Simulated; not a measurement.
# CH4BFO: geometry relaxation (part 1 of 2)

- system: CH4BFO
- method: RKS PBE/def2-SVP

The input holds or restrains some coordinates. It belongs to a series of runs on one base structure; here: pulled along the bonds that form and break, towards end B.

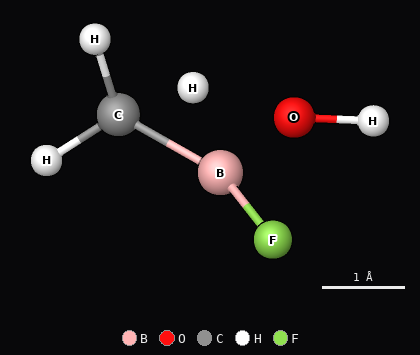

*The structure as given in the input (ball-and-stick view, seen at a tilt).*

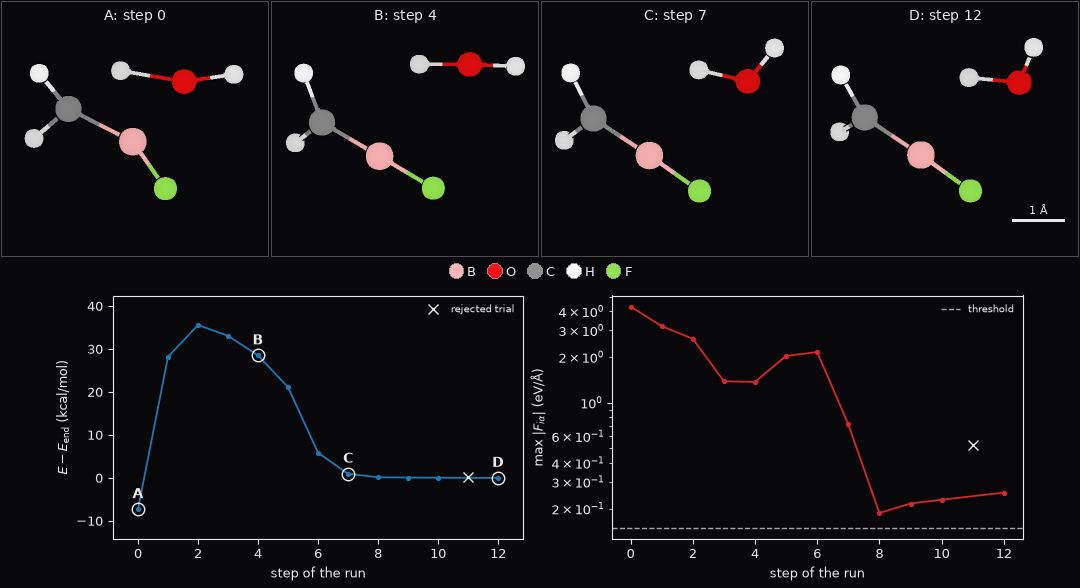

*Frames of the restrained relaxation (ball-and-stick view, seen at a tilt) above the curves, on which the letters mark them (the first geometry is step 0 here and step 1 in the log).*

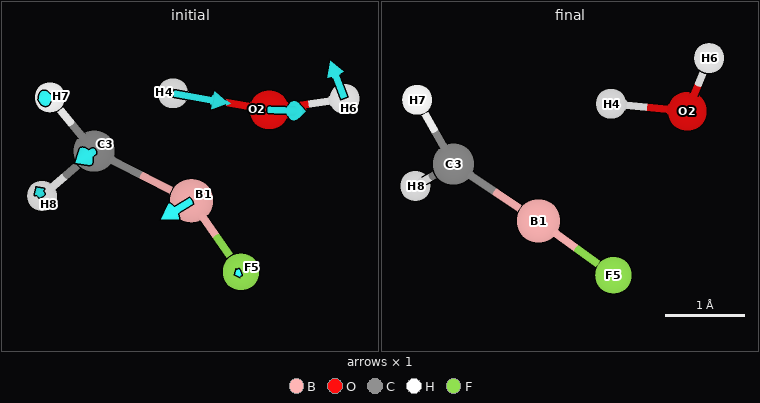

*Before (left) and after (right) the restrained relaxation, at one scale (ball-and-stick view, seen at a tilt). The teal arrows give the displacements, at true length.*

After 12 geometry steps the energy has risen by 7.28 kcal/mol. Largest force component: 4.3 eV/Å at the start, 0.26 eV/Å at the end. The line search rejected the trial step at point 11 (counted from 0) and went back. The atom that moves furthest after the best rigid fit is H4 (0.76 Å). By element the largest moves are H 0.76 Å, O 0.70 Å, B 0.52 Å, C 0.40 Å, F 0.11 Å. Among the contacts that change: O2–H4 1.297 → 0.979 Å, B1–C3 1.515 → 1.399 Å, C3–H7 1.079 → 1.101 Å. New bonds form: O2–H4 (1.30 → 0.98 Å). Among the angles that change: H4–O2–H6 159.8° → 101.7°, C3–B1–F5 153.6° → 176.7°, H7–C3–H8 110.2° → 116.7°. (Atoms are counted from 1 in the order of the input.)

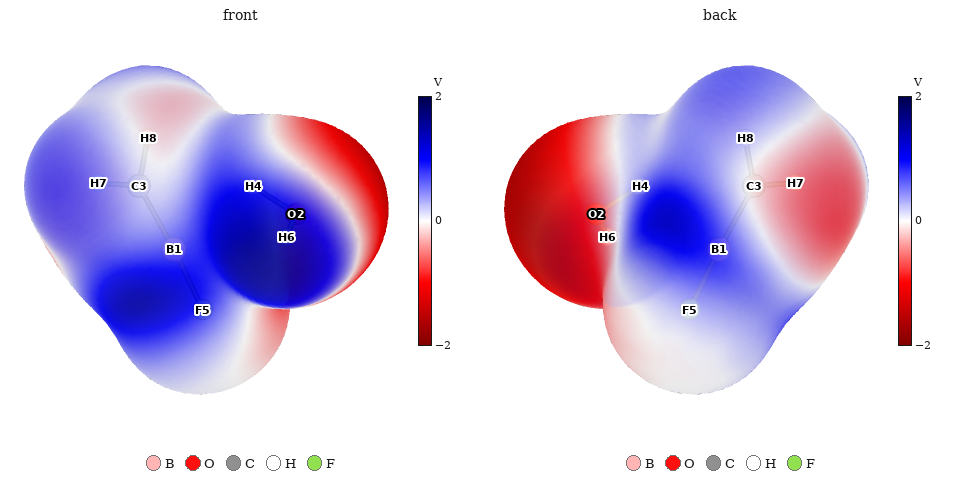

*The molecular electrostatic potential painted on the density surface at 0.001 e/bohr³, seen at a tilt and from behind; the colour scale runs from red (negative) to blue (positive).*

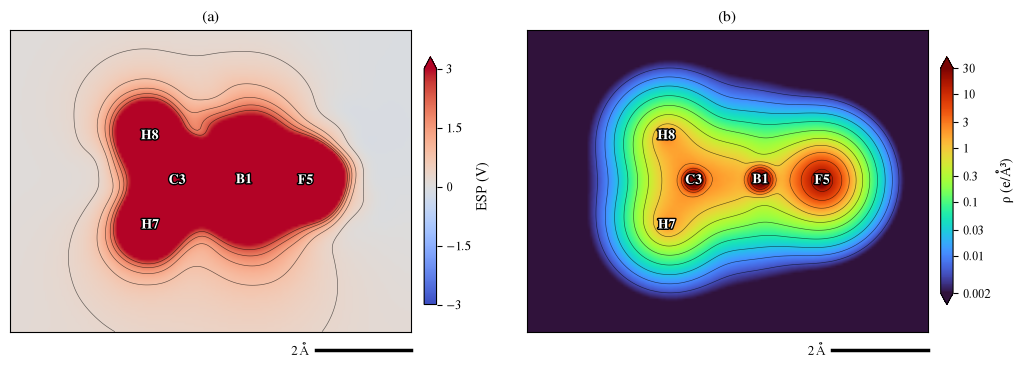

*(a) molecular electrostatic potential; (b) total electron density on the plane of atoms B1, C3 and H8.*

Atoms in the plane: B, C, F and H. B–F (1.29 Å): ρ at the midpoint is about 2.4 e/Å³. C–B (1.40 Å): ρ is about 1.7 e/Å³ halfway. C–H (1.10 Å): ρ is about 1.8 e/Å³ halfway. The potential has no marked negative region in this plane.

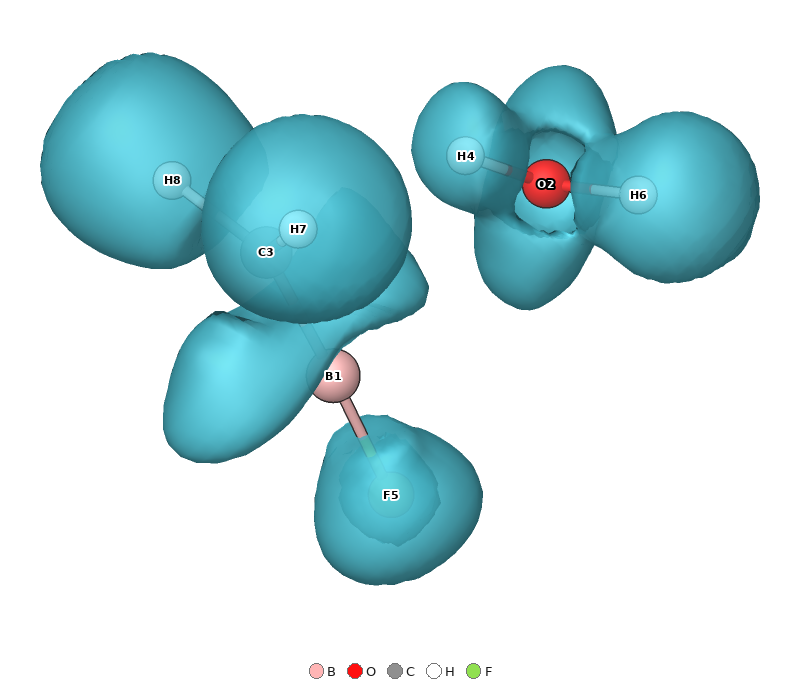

*Isosurface of the ELF at 0.8 (cyan), seen at a tilt. Only the valence region is drawn (cores and ρ < 0.01 e/Å³ removed).*

These pictures come from the run below.

**The input**
```yaml
crystal:
  periodic: [false, false, false]
  atoms:
    - { symbol: B, position_ang: [-0.2742, 0.593, 0.4803] }
    - { symbol: O, position_ang: [-0.164, -1.1228, 0.744] }
    - { symbol: C, position_ang: [0.2939, 0.4181, -0.9128] }
    - { symbol: H, position_ang: [0.1988, -0.8992, -0.481] }
    - { symbol: F, position_ang: [-0.8123, 1.2782, 1.4314] }
    - { symbol: H, position_ang: [-0.3087, -1.5994, 1.5872] }
    - { symbol: H, position_ang: [1.3422, 0.622, -1.0676] }
    - { symbol: H, position_ang: [-0.2755, 0.71, -1.7814] }
basis:
  gaussian: { orbitals: def2-SVP }
hamiltonian:
  xc: pbe
relax:
  f_tol: 0.15
  max_steps: 25
  restrain:
    - { distance: [3, 1], at: 0.97, k: 30.0 }
    - { distance: [0, 1], at: 2.8, k: 30.0 }
    - { distance: [3, 2], at: 2.37, k: 30.0 }
output:
  orbitals: {}
```

Launch command:
```bash
dft run input.yaml --threads 2 --pin off --max-ram 3072MiB --backend cpu --events-out ev --progress --plain --runs-dir out
```

**Log**
```
The last accepted step is kept in [file] (removed where the run ends without a failure and the disk answers)
Engine: dft, aarch64-unknown-linux-gnu
Functional definition: PBE
  parameter kappa = 0.804
  parameter beta = 0.06672455060314922
  exchange = pbe_x(kappa = kappa, mu = beta*pi^2/3)
  correlation = pbe_c(beta = beta)
835 factors; their error is unknown
mean field evaluation 1: about -6519.1269 eV, gradient 7.1e1 eV
mean field evaluation 2: about -6484.8811 eV, gradient 1.4e2 eV
mean field evaluation 4: about -6529.6945 eV, gradient 9.0e0 eV
mean field evaluation 8: about -6529.8682 eV, gradient 1.6e-1 eV
mean field evaluation 16: about -6529.8362 eV, gradient 9.9e-5 eV
mean field -6529.83620022 eV, -239.9670542761 hartree, gradient 1.4e-5 eV, S^2 0.000000; 0 other end points of the search recorded, 0 dependent functions left out
the calculation of the forces begins
reference -6529.83623173 eV, -239.9670554341 hartree; 16, 16 occupied and 60, 60 virtual orbitals, 835 factors
relax step   1: F+E_penalty+E_count = -6529.83620022 eV  Δ(F+E_penalty+E_count) = +0.000e0 eV  max|allowed force component| = 4.302e0 eV/Å  E_restraint = 32.89591146 eV  max|allowed force component, restraints' pulls added| = 2.735e1 eV/Å  Δτ_max = 0.0000 Å  (27 SCF iters, accepted)
  distance H 3 - O 1 = 1.2970 Å
  distance B 0 - O 1 = 1.7394 Å
  distance H 3 - C 2 = 1.3895 Å
these checks for a lower state are left out or cut short: starts, cluster_reference, orbital_swaps, neighbouring_geometries, increment
835 factors; their error is unknown
mean field -6528.29875948 eV, -239.9105543709 hartree, gradient 1.1e-5 eV, S^2 0.000000; 0 other end points of the search recorded, 0 dependent functions left out
[... from here on the field's lines of each further geometry are left out, up to the last ...]
relax step   2: F+E_penalty+E_count = -6528.29875948 eV  Δ(F+E_penalty+E_count) = +1.537e0 eV  max|allowed force component| = 3.195e0 eV/Å  E_restraint = 15.28116944 eV  max|allowed force component, restraints' pulls added| = 1.960e1 eV/Å  Δτ_max = 0.1949 Å  (35 SCF iters, accepted)
relax step   3: F+E_penalty+E_count = -6527.97690853 eV  Δ(F+E_penalty+E_count) = +3.219e-1 eV  max|allowed force component| = 2.638e0 eV/Å  E_restraint = 4.24555417 eV  max|allowed force component, restraints' pulls added| = 1.180e1 eV/Å  Δτ_max = 0.1950 Å  (34 SCF iters, accepted)
relax step   4: F+E_penalty+E_count = -6528.08634288 eV  Δ(F+E_penalty+E_count) = -1.094e-1 eV  max|allowed force component| = 1.384e0 eV/Å  E_restraint = 0.18690039 eV  max|allowed force component, restraints' pulls added| = 4.415e0 eV/Å  Δτ_max = 0.1949 Å  (33 SCF iters, accepted)
relax step   5: F+E_penalty+E_count = -6528.28458587 eV  Δ(F+E_penalty+E_count) = -1.982e-1 eV  max|allowed force component| = 1.371e0 eV/Å  E_restraint = 0.00258490 eV  max|allowed force component, restraints' pulls added| = 1.679e0 eV/Å  Δτ_max = 0.1942 Å  (27 SCF iters, accepted)
relax step   6: F+E_penalty+E_count = -6528.60451321 eV  Δ(F+E_penalty+E_count) = -3.199e-1 eV  max|allowed force component| = 2.032e0 eV/Å  E_restraint = 0.01084396 eV  max|allowed force component, restraints' pulls added| = 1.885e0 eV/Å  Δτ_max = 0.1950 Å  (33 SCF iters, accepted)
relax step   7: F+E_penalty+E_count = -6529.26666806 eV  Δ(F+E_penalty+E_count) = -6.622e-1 eV  max|allowed force component| = 2.155e0 eV/Å  E_restraint = 0.01528459 eV  max|allowed force component, restraints' pulls added| = 2.155e0 eV/Å  Δτ_max = 0.1997 Å  (33 SCF iters, accepted)
relax step   8: F+E_penalty+E_count = -6529.47833815 eV  Δ(F+E_penalty+E_count) = -2.117e-1 eV  max|allowed force component| = 7.192e-1 eV/Å  E_restraint = 0.00464791 eV  max|allowed force component, restraints' pulls added| = 7.532e-1 eV/Å  Δτ_max = 0.2000 Å  (29 SCF iters, accepted)
relax step   9: F+E_penalty+E_count = -6529.51383468 eV  Δ(F+E_penalty+E_count) = -3.550e-2 eV  max|allowed force component| = 1.874e-1 eV/Å  E_restraint = 0.00158488 eV  max|allowed force component, restraints' pulls added| = 1.927e-1 eV/Å  Δτ_max = 0.2000 Å  (33 SCF iters, accepted)
relax step  10: F+E_penalty+E_count = -6529.51631850 eV  Δ(F+E_penalty+E_count) = -2.484e-3 eV  max|allowed force component| = 2.165e-1 eV/Å  E_restraint = 0.00135526 eV  max|allowed force component, restraints' pulls added| = 2.033e-1 eV/Å  Δτ_max = 0.0471 Å  (30 SCF iters, accepted)
relax step  11: F+E_penalty+E_count = -6529.51816395 eV  Δ(F+E_penalty+E_count) = -1.845e-3 eV  max|allowed force component| = 2.292e-1 eV/Å  E_restraint = 0.00192624 eV  max|allowed force component, restraints' pulls added| = 1.760e-1 eV/Å  Δτ_max = 0.0875 Å  (27 SCF iters, accepted)
relax step  12: F+E_penalty+E_count = -6529.51408731 eV  Δ(F+E_penalty+E_count) = +4.077e-3 eV  max|allowed force component| = 5.234e-1 eV/Å  E_restraint = 0.00172557 eV  max|allowed force component, restraints' pulls added| = 5.146e-1 eV/Å  Δτ_max = 0.0827 Å  (28 SCF iters, rejected (line search))
the calculation of the forces begins
reference -6529.52033699 eV, -239.9554465165 hartree; 16, 16 occupied and 60, 60 virtual orbitals, 835 factors
```

The PBE/def2-SVP relaxation behind this (8 atoms in its input) needed 18 s on 2 threads of Arm Neoverse V1, with a peak memory of 0.15 GiB. The host was shared, and the program was a development build.
